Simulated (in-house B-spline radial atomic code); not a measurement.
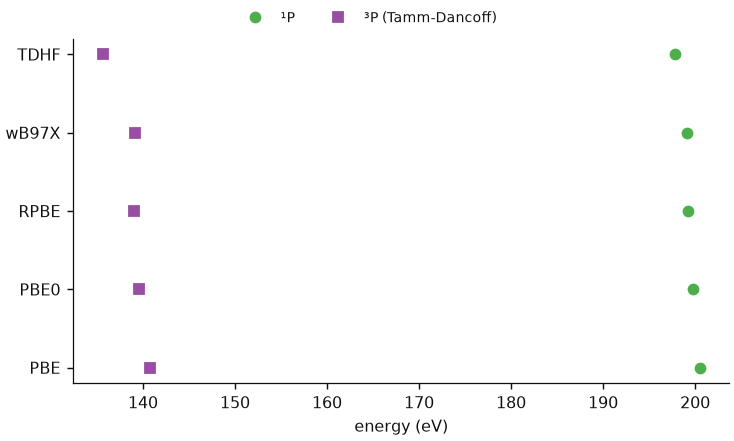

The closed-shell system Th⁷⁸⁺, [Ne] 3s2. All runs are linear response, non-relativistic, without spin-orbit coupling, computed with an in-house B-spline radial code. The plot shows the lowest ¹P (full response) and ³P (Tamm-Dancoff) excitations, 3s→3p, by PBE, PBE0, RPBE, TDHF and wB97X.

Question: How far do the methods spread?

Answer: The ¹P energy runs from 197.8 eV (TDHF) to 200.5 eV (PBE), the ³P energy from 135.6 eV (TDHF) to 140.8 eV (PBE). The gap between the two (full singlet less Tamm-Dancoff triplet) is smallest for PBE (59.7 eV) and largest for TDHF (62.1 eV). Relativity, absent here, matters at this nuclear charge.

Time and hardware: 5 timed runs behind this took 0.3 to 0.5 s of wall time each (median 0.3 s), on one thread of Arm Neoverse N1. The hosts were shared with other jobs.
